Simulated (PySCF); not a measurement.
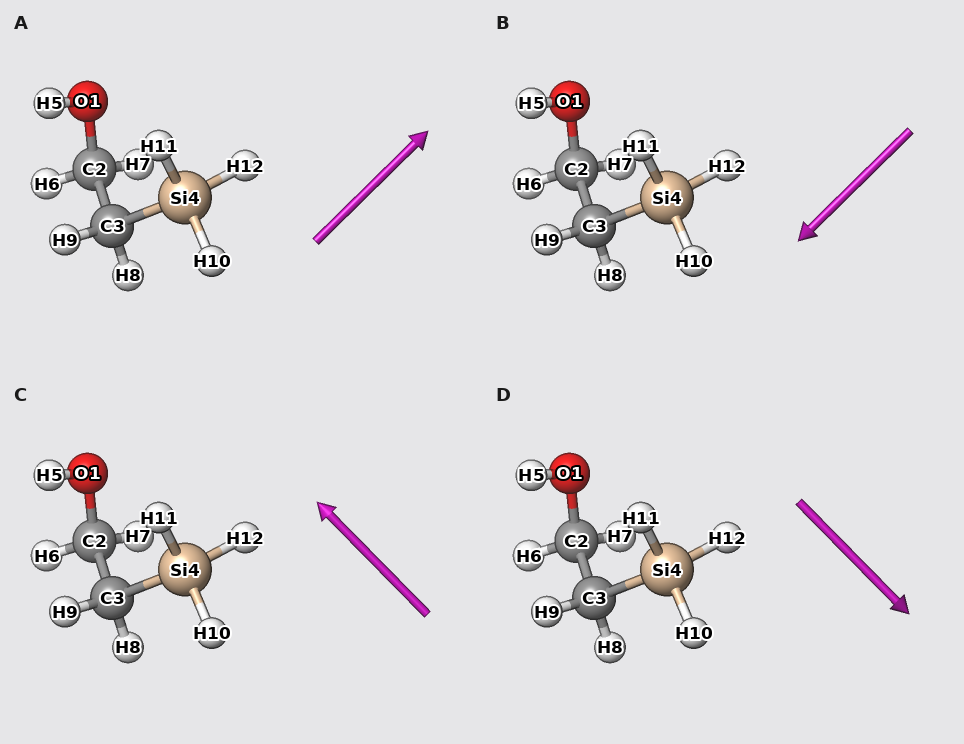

The same molecule four times, each with an arrow. The computed structure is the end point of a PBE0-D3(BJ)/def2-SVP optimisation. No frequency run is at hand to confirm it as a minimum. Level of theory: PBE0/6-31+G*, gas phase (PySCF 2.14.0).

**Which arrow points along the dipole moment, from the negative to the positive end?**

B. The dipole moment is 2.14 D; it points from the side of H12 to the side of H9 (the outermost atoms at the two ends).

Time and hardware: the TDDFT PBE0/6-31+G* run behind this (12 atoms in its input) took 6.8 s (wall time) on one thread (processor not recorded).
